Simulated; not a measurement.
## Electronic structure of AlH$_{7}$O$_{4}$Si (SMILES [OH][Al-]([OH])([OH2+])[O][SiH3]) in real space

Input

```
crystal:
  periodic: [false, false, false]
  atoms:
    - {symbol: Al, position_ang: [-0.325864, 0.841847, 0.459122]}
    - {symbol: O, position_ang: [0.092555, 1.630924, 1.936063]}
    - {symbol: O, position_ang: [-0.292489, -0.881832, 0.420268]}
    - {symbol: O, position_ang: [-2.187180, 0.813479, 1.078062]}
    - {symbol: O, position_ang: [-0.124048, 1.679625, -1.015473]}
    - {symbol: Si, position_ang: [-0.049233, 2.636722, -2.336317]}
    - {symbol: H, position_ang: [0.893070, 2.123814, 2.110881]}
    - {symbol: H, position_ang: [0.176347, -1.406489, -0.227896]}
    - {symbol: H, position_ang: [-2.329298, -0.142092, 1.184036]}
    - {symbol: H, position_ang: [-2.059969, 1.184740, 1.968844]}
    - {symbol: H, position_ang: [-1.407013, 3.139728, -2.719786]}
    - {symbol: H, position_ang: [0.510447, 1.886800, -3.505686]}
    - {symbol: H, position_ang: [0.829248, 3.826130, -2.093993]}
basis:
  gaussian:
    orbitals: def2-SVPD
total_charge: 0
hamiltonian:
  xc: pbe0
output:
  forces: true
  orbitals: {seedname: orbitals}
```

Launched as:

```sh
dft run input.yaml --threads 2 --pin off --max-ram 6090MiB --events-out events.jsonl --progress --plain --runs-dir runs
```

Geometry: PBE0-D4/def2-SVP.

The calculation used an electronic-structure code, isolated molecule in a Gaussian basis; Kohn-Sham density functional theory, functional PBE0.

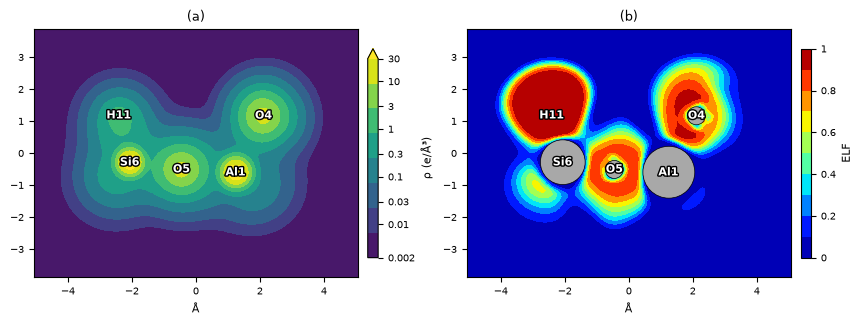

Figure 1. (a) total electron density; (b) ELF on the plane of atoms O4, Al1 and O5. Grey discs cover the atomic cores in the ELF map.

Question: Describe what can be read from this map.

Answer:
- The section cuts through Al, O, Si and H sites.
- Si–O (1.63 Å): the density is about 1.1 e/Å³ at the midpoint; the ELF peaks at about 0.85 between the atoms, as expected for a polar covalent bond.
- Al–O (1.71 Å): ρ is about 0.79 e/Å³ halfway; the ELF peaks at about 0.85 in the valence shell of O, 0.6 Å from its nucleus, and is about 0.40 at the midpoint.
- Al–O (1.96 Å): the density is about 0.46 e/Å³ at the midpoint; the ELF peaks at about 0.90 in the valence shell of O, 0.7 Å from its nucleus, and is about 0.45 at the midpoint.
- Si–H (1.50 Å): ρ at the midpoint is about 0.76 e/Å³; the ELF climbs to about 1 towards the hydrogen, as it does in any bond to H.
- The ELF also peaks beside O5 and O4, away from the bonds: lone-pair regions.

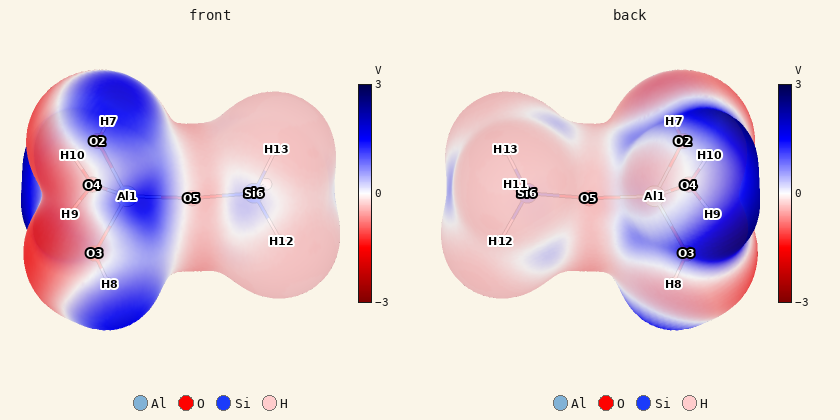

Figure 2. The electrostatic potential painted on the density surface at 0.001 e/bohr³, seen from the front and from behind; red is negative and blue positive.

Question: Where is the surface potential most negative and most positive?

Answer: The most negative region (about −1.3 V, or −30 kcal/mol for a unit charge) lies over O3, the most positive (about +2.4 V, or +55 kcal/mol for a unit charge) over H9 and H10. O3 is a likely acceptor of a hydrogen bond.

Question: What dipole moment does the calculation give?

Answer: Its dipole moment is 1.99 D.

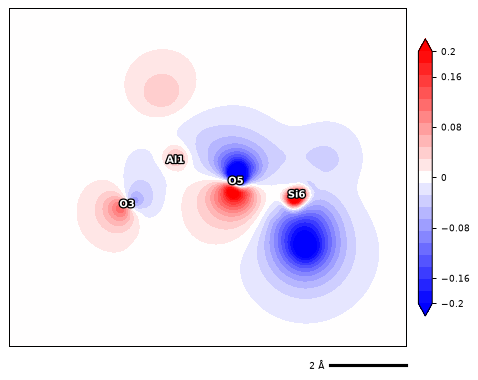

Figure 3. The HOMO−1 on the plane of atoms O3, Al1 and O5 (values in Å⁻³ᐟ²; the overall sign is arbitrary).

Question: Where does this orbital lie, and at what energy?

Answer: By Hirshfeld shares it lies mainly on O5 (about 35 %), Si6 (about 25 %), H11 (about 25 %) and H12 (about 5 %). Its energy is −8.32 eV.

The run behind this (13 atoms in its input) needed 7.2 s of wall time on 2 threads of Arm Neoverse V2. The host was shared, and the program was a development build.
